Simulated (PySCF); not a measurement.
# C6H7NS: NMR shifts and electronic excitations in gas and solvents

Aim: compute the NMR shifts and electronic excitations of C6H7NS (`CSc1ccncc1`), and see what a dielectric continuum does where one was used.

The runs use PySCF 2.14.0, with density-fitted response routines of our own; the level of theory stands in each step. All values are computed, except where a source is named. Atoms count from 0, in the outputs and in this text.

### Step 1. Starting geometry

15 atoms, charge 0, multiplicity 1; geometry from: GFN2-xTB. The atoms were then displaced at random by about 0.01 Å, so the start is not that level's minimum.

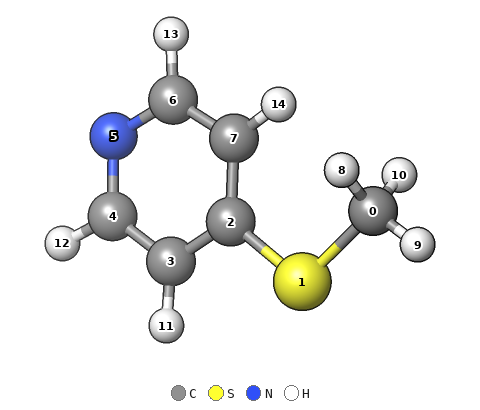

As it starts; carbon grey, sulfur yellow, nitrogen blue, hydrogen white, atoms numbered; sticks join atoms by distance.

### Step 2. Relaxing the molecule at PBE0-D3(BJ)/def2-SVP

The job: settings as JSON, then the geometry in Å.

```
{"job": {"xc": "PBE0", "basis": "def2-SVP", "d3": "d3bj", "grid": 1, "shake": 0.01, "kind": "geom"}, "charge": 0, "multiplicity": 1}
C      2.741780     0.247020    -0.153160
S      1.630810    -1.181150    -0.295030
C     -0.000350    -0.516980    -0.085940
C     -1.016180    -1.405330    -0.155190
C     -2.333280    -0.925110     0.005350
N     -2.609160     0.362420     0.237510
C     -1.579180     1.195400     0.305640
C     -0.245860     0.831100     0.154050
H      2.627070     0.719500     0.850090
H      3.727410    -0.104740    -0.290990
H      2.473000     0.987220    -0.927790
H     -0.863010    -2.453310    -0.332030
H     -3.213320    -1.569980    -0.041580
H     -1.863950     2.235980     0.491700
H      0.508860     1.560580     0.230120
```

Run with:

```sh
OMP_NUM_THREADS=1 python probes_run.py task.json out
```

One launch serves the whole session: the jobs run in the order shown.

The program printed:

```text
step   0  E = -684.98443921  max force = 0.057657
step   1  E = -684.99114789  max force = 0.011604
step   2  E = -684.99145258  max force = 0.005571
step   3  E = -684.99147285  max force = 0.006467
step   4  E = -684.99176709  max force = 0.000837
step   5  E = -684.99177247  max force = 0.001447
step   6  E = -684.99179583  max force = 0.000267
step   7  E = -684.99180023  max force = 0.000196
optimisation converged
```

Run time: 58 s. Hardware: 1 thread of AMD EPYC 9R14, shared host; peak memory 0.61 GiB.

Along the way:

```tsv
step	energy from step 0 (eV)	largest force component (eV/Å)
0	0.0000	2.9648
1	-0.1826	0.5967
2	-0.1908	0.2865
3	-0.1914	0.3325
4	-0.1994	0.0430
5	-0.1995	0.0744
6	-0.2002	0.0137
7	-0.2003	0.0101
```

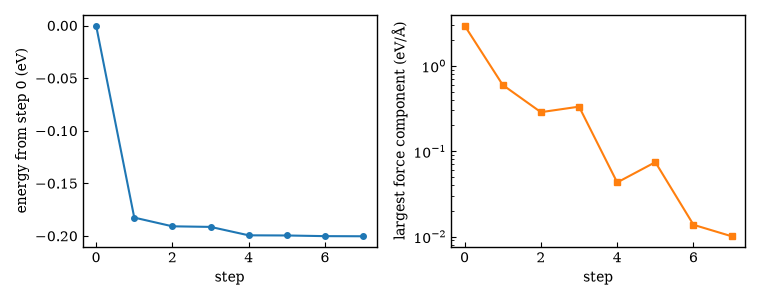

Energy and largest force along the relaxation.

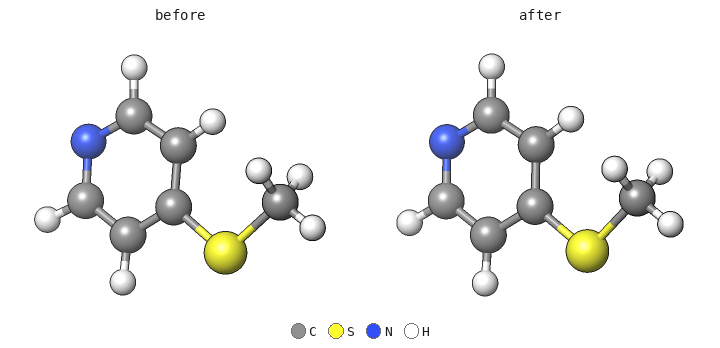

Before and after, at one scale.

Close pairs (by a distance rule), those that changed most:

```tsv
bond	before (Å)	after (Å)	change (Å)
C2–C3	1.351	1.403	+0.052
C0–H9	1.056	1.098	+0.043
C7–H14	1.052	1.090	+0.038
C3–C4	1.411	1.390	-0.022
S1–C2	1.774	1.753	-0.021
C3–H11	1.074	1.093	+0.019
C0–S1	1.815	1.798	-0.017
C0–H8	1.115	1.100	-0.015
```

The next job starts from the end point, and lists it.

```tsv
at the end point	value
point group (found at 0.08 Å tolerance)	Cs
rotational constants (GHz, main isotopes)	4.419, 1.169, 0.930
dipole moment (D)	2.89
```

### Step 3. Shielding tensors: PBE0/pcSseg-1 in acetonitrile

The job: settings as JSON, then the geometry in Å.

```
{"job": {"kind": "nmr", "xc": "PBE0", "basis": "pcSseg-1", "solvent": "acetonitrile", "pop": true}, "charge": 0, "multiplicity": 1}
C      2.702662     0.293718    -0.091348
S      1.658325    -1.147589    -0.348113
C      0.040064    -0.515016    -0.116798
C     -1.029319    -1.416477    -0.228592
C     -2.324042    -0.944068    -0.051721
N     -2.625971     0.324985     0.222381
C     -1.609379     1.173204     0.326515
C     -0.269238     0.819186     0.169091
H      2.582002     0.706966     0.920677
H      3.734324    -0.065323    -0.204450
H      2.515527     1.072773    -0.844546
H     -0.850994    -2.471466    -0.449815
H     -3.167398    -1.639281    -0.136851
H     -1.863693     2.216176     0.551159
H      0.502957     1.581813     0.270493
```

Method: GIAO PBE0/pcSseg-1 NMR shielding, non-relativistic, IEF-PCM acetonitrile.

The program printed:

```text
coarse grid: 13544 points
cycle   1  E = -685.1877565776  dE =  1.241e+00  |g| = 3.227e-01  |ddm| = 3.822e+00
cycle   2  E = -685.1834084314  dE =  4.348e-03  |g| = 3.742e-01  |ddm| = 7.485e-01
cycle   3  E = -685.2140205156  dE = -3.061e-02  |g| = 7.358e-02  |ddm| = 3.662e-01
cycle   4  E = -685.2150159809  dE = -9.955e-04  |g| = 3.393e-02  |ddm| = 8.758e-02
cycle   5  E = -685.2152913511  dE = -2.754e-04  |g| = 8.772e-03  |ddm| = 3.860e-02
cycle   6  E = -685.2153100154  dE = -1.866e-05  |g| = 2.034e-03  |ddm| = 1.020e-02
cycle   7  E = -685.2153108812  dE = -8.658e-07  |g| = 5.963e-04  |ddm| = 1.804e-03
final grid: 127592 points
cycle   8  E = -685.2643018015  dE = -3.664e-05  |g| = 8.934e-03  |ddm| = 4.446e-02
cycle   9  E = -685.2642943487  dE =  7.453e-06  |g| = 1.059e-02  |ddm| = 1.891e-02
cycle  10  E = -685.2643222088  dE = -2.786e-05  |g| = 6.789e-04  |ddm| = 1.027e-02
cycle  11  E = -685.2643222933  dE = -8.444e-08  |g| = 3.495e-04  |ddm| = 8.548e-04
cycle  12  E = -685.2643223181  dE = -2.483e-08  |g| = 8.289e-05  |ddm| = 3.441e-04
cycle  13  E = -685.2643223195  dE = -1.422e-09  |g| = 3.222e-05  |ddm| = 1.083e-04
cycle  14  E = -685.2643223198  dE = -2.592e-10  |g| = 8.309e-06  |ddm| = 3.329e-05
converged SCF energy = -685.2643223198

GIAO shielding tensors (ppm)
atom      isotropic    diamagn.    paramagn.     s11        s22        s33       span
  0 C      168.557     251.380     -82.822    160.724    162.053    182.893     22.169
  1 S      489.465    1057.140    -567.675    332.217    419.386    716.793    384.576
  2 C       24.798     262.137    -237.339    -62.222    -22.079    158.695    220.917
  3 C       57.512     253.411    -195.899    -50.594     58.238    164.891    215.485
  4 C       30.612     250.777    -220.164    -76.467     24.666    143.638    220.105
  5 N      -60.007     334.181    -394.187   -330.282   -153.723    303.985    634.267
  6 C       28.649     251.009    -222.360    -80.168     22.941    143.173    223.342
  7 C       61.895     255.620    -193.725    -47.876     54.900    178.660    226.537
  8 H       28.727      30.199      -1.472     24.157     26.042     35.982     11.825
  9 H       28.819      27.093       1.726     23.447     26.042     36.967     13.520
 10 H       28.693      30.116      -1.422     24.104     25.929     36.047     11.943
 11 H       23.872      31.375      -7.504     20.140     22.179     29.296      9.156
 12 H       22.765      27.851      -5.086     18.611     23.041     26.642      8.031
 13 H       22.631      29.106      -6.474     18.369     22.619     26.907      8.538
 14 H       24.134      34.267     -10.133     19.853     22.207     30.343     10.490
```

Run time: 18 s. Hardware: 1 thread of AMD EPYC 9R14, shared host; peak memory 0.97 GiB.

The references, computed at this level on geometries of the same kind, shield at (ppm): 1H TMS 31.24, 13C TMS 185.5, 15N NH3 268.5, 33S CS2 495. Their shielding less the atom's gives the shift. The references are single molecules in the same continuum, so shifts against H2O, NH3, PH3, H3PO4 or CFCl3 are not on the usual liquid scales and can be off by tens of ppm. Atoms listed in one row are averaged.

```tsv
atoms	environment	σ (ppm)	δ (ppm)
C2	aromatic carbon bearing sulfur	24.8	160.7
C4, C6	aromatic CH next to a ring nitrogen	29.6	155.8
C3, C7	aromatic CH	59.7	125.8
C0	methyl carbon bonded to S	168.6	16.9
H12, H13	hydrogen on an aromatic CH next to a ring nitrogen	22.70	8.54
H11, H14	hydrogen on an aromatic CH	24.00	7.24
H8, H9, H10	hydrogen on a methyl carbon bonded to S	28.75	2.49
S1	sulfide sulfur	489	6
N5	pyridine-type ring nitrogen	-60.0	328.5
```

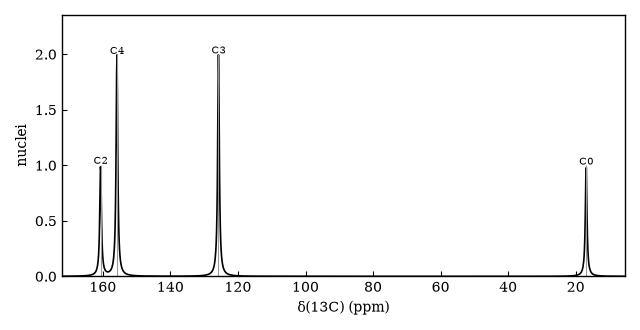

13C lines at the computed shifts, without couplings. Lines are broadened to a width of 0.58 ppm (Lorentzian).

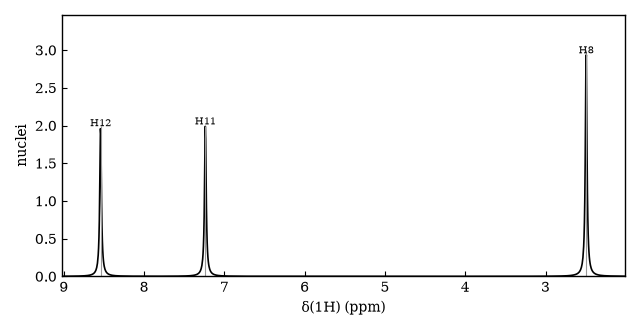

1H lines at the computed shifts, without couplings. Lines are broadened to a width of 0.02 ppm (Lorentzian).

The run also stored atomic charges by several schemes (e):

```tsv
atoms	Mulliken	IAO	Hirshfeld	ESP fit
C0	-0.42	-0.51	-0.11	-0.41
S1	0.09	0.17	0.03	-0.18
C2	-0.27	-0.09	-0.01	0.45
C3, C7	-0.14	-0.20	-0.07	-0.61
C4, C6	0.15	-0.01	0.01	0.53
N5	-0.47	-0.33	-0.21	-0.80
```

IAO charges:

C0 -0.51; S1 0.17; C2 -0.09; C3 -0.20; C4 -0.01; N5 -0.33; C6 -0.01; C7 -0.21; H8 0.17; H9 0.18; H10 0.17; H11 0.17; H12 0.16; H13 0.16; H14 0.17

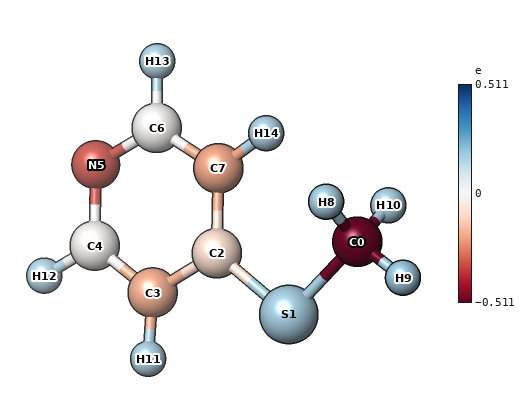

IAO charges, as colours on the atoms.

Mayer bond orders: C0–S1 1.00, S1–C2 1.10, C2–C3 1.33, C3–C4 1.46, C4–N5 1.44, N5–C6 1.47, C6–C7 1.43, C7–C2 1.32.

Ring of atoms C2, C3, C4, N5, C6, C7: NICS(0) -6.3, NICS(1) -10.3, NICS(1)zz -25.2 ppm (means of both faces).

### Step 4. NMR shieldings: PBE0/pcSseg-1 in chloroform

Settings changed since step 3:

```diff
@@ -1,2 +1,2 @@
-{"job": {"kind": "nmr", "xc": "PBE0", "basis": "pcSseg-1", "solvent": "acetonitrile", "pop": true}, "charge": 0, "multiplicity": 1}
+{"job": {"kind": "nmr", "xc": "PBE0", "basis": "pcSseg-1", "solvent": "chloroform", "pop": false}, "charge": 0, "multiplicity": 1}
 C      2.702662     0.293718    -0.091348
```

Method: GIAO PBE0/pcSseg-1 NMR shielding, non-relativistic, IEF-PCM chloroform.

The program printed:

```text
coarse grid: 13544 points
cycle   1  E = -685.1839042756  dE =  1.245e+00  |g| = 3.259e-01  |ddm| = 3.822e+00
cycle   2  E = -685.1782171166  dE =  5.687e-03  |g| = 3.850e-01  |ddm| = 7.723e-01
cycle   3  E = -685.2107096752  dE = -3.249e-02  |g| = 7.861e-02  |ddm| = 3.934e-01
cycle   4  E = -685.2118553711  dE = -1.146e-03  |g| = 3.637e-02  |ddm| = 9.647e-02
cycle   5  E = -685.2121767639  dE = -3.214e-04  |g| = 9.176e-03  |ddm| = 4.277e-02
cycle   6  E = -685.2121972537  dE = -2.049e-05  |g| = 2.166e-03  |ddm| = 1.077e-02
cycle   7  E = -685.2121982149  dE = -9.612e-07  |g| = 6.641e-04  |ddm| = 1.911e-03
final grid: 127592 points
cycle   8  E = -685.2612197437  dE = -3.635e-05  |g| = 8.987e-03  |ddm| = 4.439e-02
cycle   9  E = -685.2612112723  dE =  8.471e-06  |g| = 1.079e-02  |ddm| = 1.935e-02
cycle  10  E = -685.2612403681  dE = -2.910e-05  |g| = 7.350e-04  |ddm| = 1.081e-02
cycle  11  E = -685.2612404688  dE = -1.007e-07  |g| = 3.795e-04  |ddm| = 9.909e-04
cycle  12  E = -685.2612404994  dE = -3.063e-08  |g| = 8.520e-05  |ddm| = 3.895e-04
cycle  13  E = -685.2612405010  dE = -1.514e-09  |g| = 3.368e-05  |ddm| = 1.154e-04
cycle  14  E = -685.2612405012  dE = -2.838e-10  |g| = 8.819e-06  |ddm| = 3.422e-05
converged SCF energy = -685.2612405012

GIAO shielding tensors (ppm)
atom      isotropic    diamagn.    paramagn.     s11        s22        s33       span
  0 C      168.466     251.427     -82.961    160.578    162.290    182.530     21.952
  1 S      489.721    1057.079    -567.358    332.447    420.538    716.178    383.731
  2 C       25.489     262.012    -236.523    -61.562    -20.741    158.771    220.333
  3 C       57.904     253.614    -195.710    -50.034     59.352    164.396    214.430
  4 C       30.456     250.697    -220.242    -76.979     25.086    143.259    220.238
  5 N      -64.954     333.304    -398.258   -342.897   -155.778    303.813    646.710
  6 C       28.673     250.880    -222.208    -80.542     23.808    142.752    223.294
  7 C       62.763     255.964    -193.202    -46.985     57.174    178.099    225.084
  8 H       28.802      30.329      -1.527     24.271     26.114     36.023     11.752
  9 H       28.887      27.222       1.665     23.548     26.137     36.977     13.429
 10 H       28.771      30.247      -1.476     24.218     26.004     36.091     11.873
 11 H       23.974      31.469      -7.495     20.267     22.252     29.403      9.136
 12 H       22.771      27.855      -5.083     18.659     22.944     26.710      8.051
 13 H       22.651      29.107      -6.456     18.424     22.529     27.000      8.577
 14 H       24.310      34.482     -10.172     20.078     22.329     30.522     10.444
```

Run time: 16 s. Hardware: 1 thread of AMD EPYC 9R14, shared host; peak memory 0.89 GiB.

This run: δ C2 159.7, C4 155.6, C3 124.8, C0 16.7, H12 8.54, H11 7.10 ppm (means over like atoms).

### Step 5. NMR shieldings: PBE0/pcSseg-1 in water

Settings changed since step 4:

```diff
@@ -1,2 +1,2 @@
-{"job": {"kind": "nmr", "xc": "PBE0", "basis": "pcSseg-1", "solvent": "chloroform", "pop": false}, "charge": 0, "multiplicity": 1}
+{"job": {"kind": "nmr", "xc": "PBE0", "basis": "pcSseg-1", "solvent": "water", "pop": false}, "charge": 0, "multiplicity": 1}
 C      2.702662     0.293718    -0.091348
```

Level: GIAO PBE0/pcSseg-1 NMR shielding, non-relativistic, IEF-PCM water.

The program printed:

```text
coarse grid: 13544 points
cycle   1  E = -685.1881087855  dE =  1.241e+00  |g| = 3.225e-01  |ddm| = 3.822e+00
cycle   2  E = -685.1838760550  dE =  4.233e-03  |g| = 3.733e-01  |ddm| = 7.470e-01
cycle   3  E = -685.2143331418  dE = -3.046e-02  |g| = 7.318e-02  |ddm| = 3.640e-01
cycle   4  E = -685.2153174573  dE = -9.843e-04  |g| = 3.372e-02  |ddm| = 8.686e-02
cycle   5  E = -685.2155889937  dE = -2.715e-04  |g| = 8.742e-03  |ddm| = 3.825e-02
cycle   6  E = -685.2156075244  dE = -1.853e-05  |g| = 2.023e-03  |ddm| = 1.016e-02
cycle   7  E = -685.2156083828  dE = -8.584e-07  |g| = 5.909e-04  |ddm| = 1.798e-03
final grid: 127592 points
cycle   8  E = -685.2645963154  dE = -3.666e-05  |g| = 8.929e-03  |ddm| = 4.446e-02
cycle   9  E = -685.2645889493  dE =  7.366e-06  |g| = 1.057e-02  |ddm| = 1.887e-02
cycle  10  E = -685.2646167039  dE = -2.775e-05  |g| = 6.755e-04  |ddm| = 1.023e-02
cycle  11  E = -685.2646167875  dE = -8.362e-08  |g| = 3.472e-04  |ddm| = 8.451e-04
cycle  12  E = -685.2646168119  dE = -2.441e-08  |g| = 8.274e-05  |ddm| = 3.408e-04
cycle  13  E = -685.2646168134  dE = -1.419e-09  |g| = 3.209e-05  |ddm| = 1.078e-04
cycle  14  E = -685.2646168136  dE = -2.572e-10  |g| = 8.277e-06  |ddm| = 3.326e-05
converged SCF energy = -685.2646168136

GIAO shielding tensors (ppm)
atom      isotropic    diamagn.    paramagn.     s11        s22        s33       span
  0 C      168.565     251.374     -82.810    160.737    162.028    182.928     22.191
  1 S      489.435    1057.146    -567.710    332.200    419.266    716.840    384.640
  2 C       24.733     262.150    -237.417    -62.285    -22.205    158.687    220.972
  3 C       57.475     253.391    -195.916    -50.645     58.133    164.938    215.583
  4 C       30.629     250.784    -220.155    -76.416     24.631    143.672    220.088
  5 N      -59.540     334.265    -393.805   -329.093   -153.527    304.000    633.093
  6 C       28.646     251.021    -222.375    -80.132     22.857    143.212    223.345
  7 C       61.806     255.585    -193.779    -47.965     54.669    178.715    226.680
  8 H       28.720      30.187      -1.467     24.146     26.035     35.978     11.832
  9 H       28.813      27.081       1.732     23.438     26.034     36.966     13.528
 10 H       28.685      30.103      -1.417     24.093     25.921     36.042     11.949
 11 H       23.862      31.367      -7.504     20.128     22.172     29.286      9.157
 12 H       22.764      27.851      -5.087     18.606     23.051     26.636      8.029
 13 H       22.629      29.106      -6.476     18.363     22.627     26.897      8.534
 14 H       24.117      34.246     -10.129     19.830     22.195     30.325     10.495
```

Wall time 15 s (1 thread of AMD EPYC 9R14, shared host); peak memory 0.94 GiB.

This run: δ C2 160.8, C4 155.9, C3 125.9, C0 16.9, H12 8.54, H11 7.25 ppm (means over like atoms).

### Step 6. Nuclear shieldings: WP04/pcSseg-1 in chloroform

Settings changed since step 5:

```diff
@@ -1,2 +1,2 @@
-{"job": {"kind": "nmr", "xc": "PBE0", "basis": "pcSseg-1", "solvent": "water", "pop": false}, "charge": 0, "multiplicity": 1}
+{"job": {"kind": "nmr", "xc": "WP04", "basis": "pcSseg-1", "solvent": "chloroform", "pop": false}, "charge": 0, "multiplicity": 1}
 C      2.702662     0.293718    -0.091348
```

With the program's defaults for keys left out, this is: GIAO WP04/pcSseg-1 NMR shielding, non-relativistic, IEF-PCM chloroform.

The program printed:

```text
coarse grid: 13544 points
cycle   1  E = -696.4227716946  dE =  1.068e+00  |g| = 6.052e-01  |ddm| = 3.887e+00
cycle   2  E = -696.3649384735  dE =  5.783e-02  |g| = 7.786e-01  |ddm| = 1.396e+00
cycle   3  E = -696.5030522703  dE = -1.381e-01  |g| = 1.947e-01  |ddm| = 8.480e-01
cycle   4  E = -696.5110458875  dE = -7.994e-03  |g| = 5.432e-02  |ddm| = 1.996e-01
cycle   5  E = -696.5117005192  dE = -6.546e-04  |g| = 2.130e-02  |ddm| = 6.959e-02
cycle   6  E = -696.5118107354  dE = -1.102e-04  |g| = 5.616e-03  |ddm| = 2.204e-02
cycle   7  E = -696.5118174778  dE = -6.742e-06  |g| = 1.780e-03  |ddm| = 4.946e-03
final grid: 127592 points
cycle   8  E = -696.5828991687  dE = -6.071e-05  |g| = 8.998e-03  |ddm| = 6.023e-02
cycle   9  E = -696.5828795465  dE =  1.962e-05  |g| = 1.253e-02  |ddm| = 1.896e-02
cycle  10  E = -696.5829195835  dE = -4.004e-05  |g| = 1.701e-03  |ddm| = 1.182e-02
cycle  11  E = -696.5829202704  dE = -6.869e-07  |g| = 6.082e-04  |ddm| = 2.032e-03
cycle  12  E = -696.5829203578  dE = -8.740e-08  |g| = 1.376e-04  |ddm| = 6.712e-04
cycle  13  E = -696.5829203618  dE = -4.018e-09  |g| = 4.435e-05  |ddm| = 1.718e-04
cycle  14  E = -696.5829203622  dE = -4.234e-10  |g| = 1.741e-05  |ddm| = 5.014e-05
converged SCF energy = -696.5829203622

GIAO shielding tensors (ppm)
atom      isotropic    diamagn.    paramagn.     s11        s22        s33       span
  0 C      152.810     251.369     -98.559    144.283    144.857    169.289     25.005
  1 S      420.714    1061.195    -640.481    257.890    356.128    648.126    390.236
  2 C       10.800     262.682    -251.882    -72.487    -38.031    142.918    215.405
  3 C       45.942     254.574    -208.632    -62.276     47.049    153.053    215.329
  4 C       18.801     251.910    -233.110    -89.344     14.930    130.815    220.159
  5 N      -75.235     331.933    -407.168   -344.849   -165.347    284.491    629.340
  6 C       17.122     252.549    -235.427    -93.056     14.177    130.245    223.301
  7 C       49.829     257.349    -207.520    -59.936     45.234    164.190    224.125
  8 H       29.054      31.281      -2.226     25.000     26.544     35.619     10.619
  9 H       29.310      26.847       2.463     24.449     26.724     36.757     12.308
 10 H       29.028      31.156      -2.128     24.961     26.445     35.677     10.717
 11 H       24.591      32.167      -7.576     21.018     22.769     29.985      8.967
 12 H       23.396      28.011      -4.614     19.525     23.441     27.222      7.697
 13 H       23.289      29.706      -6.417     19.315     23.038     27.514      8.199
 14 H       24.848      36.089     -11.242     20.706     22.775     31.063     10.357
```

Run time: 15 s. Hardware: 1 thread of AMD EPYC 9R14, shared host; peak memory 0.94 GiB.

In short: δ C2 162.3, C4 155.2, C3 125.2, C0 20.3, H12 8.21, H11 6.83 ppm (means over like atoms).

### Step 7. Nuclear shieldings: wB97X-D/pcSseg-1 in chloroform

Settings changed since step 6:

```diff
@@ -1,2 +1,2 @@
-{"job": {"kind": "nmr", "xc": "WP04", "basis": "pcSseg-1", "solvent": "chloroform", "pop": false}, "charge": 0, "multiplicity": 1}
+{"job": {"kind": "nmr", "xc": "wB97X-D", "basis": "pcSseg-1", "solvent": "chloroform", "pop": false}, "charge": 0, "multiplicity": 1}
 C      2.702662     0.293718    -0.091348
```

Method: GIAO wB97X-D/pcSseg-1 NMR shielding, non-relativistic, IEF-PCM chloroform.

The program printed:

```text
coarse grid: 13544 points
cycle   1  E = -685.5412504461  dE =  1.530e+00  |g| = 3.626e-01  |ddm| = 3.750e+00
cycle   2  E = -685.5568507728  dE = -1.560e-02  |g| = 3.410e-01  |ddm| = 7.462e-01
cycle   3  E = -685.5801906410  dE = -2.334e-02  |g| = 5.457e-02  |ddm| = 3.027e-01
cycle   4  E = -685.5809163197  dE = -7.257e-04  |g| = 2.527e-02  |ddm| = 9.008e-02
cycle   5  E = -685.5810810424  dE = -1.647e-04  |g| = 6.041e-03  |ddm| = 3.189e-02
cycle   6  E = -685.5810931007  dE = -1.206e-05  |g| = 1.210e-03  |ddm| = 1.078e-02
cycle   7  E = -685.5810941129  dE = -1.012e-06  |g| = 6.578e-04  |ddm| = 3.553e-03
final grid: 127592 points
cycle   8  E = -685.6344860802  dE = -1.651e-04  |g| = 4.981e-03  |ddm| = 4.737e-02
cycle   9  E = -685.6344884712  dE = -2.391e-06  |g| = 4.154e-03  |ddm| = 8.415e-03
cycle  10  E = -685.6344917361  dE = -3.265e-06  |g| = 8.476e-04  |ddm| = 3.538e-03
cycle  11  E = -685.6344918938  dE = -1.576e-07  |g| = 3.531e-04  |ddm| = 1.228e-03
cycle  12  E = -685.6344919264  dE = -3.268e-08  |g| = 7.961e-05  |ddm| = 4.479e-04
cycle  13  E = -685.6344919292  dE = -2.795e-09  |g| = 2.718e-05  |ddm| = 1.669e-04
cycle  14  E = -685.6344919296  dE = -4.195e-10  |g| = 1.283e-05  |ddm| = 6.646e-05
converged SCF energy = -685.6344919296

GIAO shielding tensors (ppm)
atom      isotropic    diamagn.    paramagn.     s11        s22        s33       span
  0 C      168.668     251.182     -82.514    161.655    162.456    181.892     20.237
  1 S      495.155    1057.351    -562.195    331.764    416.333    737.369    405.605
  2 C       23.705     262.317    -238.613    -68.351    -20.877    160.342    228.693
  3 C       57.294     254.597    -197.302    -52.881     59.737    165.027    217.908
  4 C       28.748     250.878    -222.130    -81.474     23.400    144.317    225.790
  5 N      -66.808     334.095    -400.903   -343.732   -161.869    305.177    648.910
  6 C       27.139     251.142    -224.004    -84.522     22.093    143.845    228.367
  7 C       61.810     256.828    -195.019    -49.873     57.656    177.647    227.520
  8 H       28.917      30.498      -1.581     24.389     26.297     36.065     11.675
  9 H       29.035      27.232       1.803     23.642     26.262     37.201     13.559
 10 H       28.885      30.415      -1.530     24.340     26.186     36.129     11.789
 11 H       24.052      31.568      -7.516     20.305     22.301     29.550      9.245
 12 H       22.849      27.946      -5.096     18.753     22.997     26.799      8.046
 13 H       22.739      29.260      -6.521     18.524     22.604     27.089      8.565
 14 H       24.371      34.732     -10.361     20.102     22.394     30.617     10.515
```

Run time: 22 s. Hardware: 1 thread of AMD EPYC 9R14, shared host; peak memory 0.94 GiB.

In short: δ C2 161.6, C4 157.3, C3 125.7, C0 16.6, H12 8.57, H11 7.15 ppm (means over like atoms).

(Continued in part 2 of 2.)
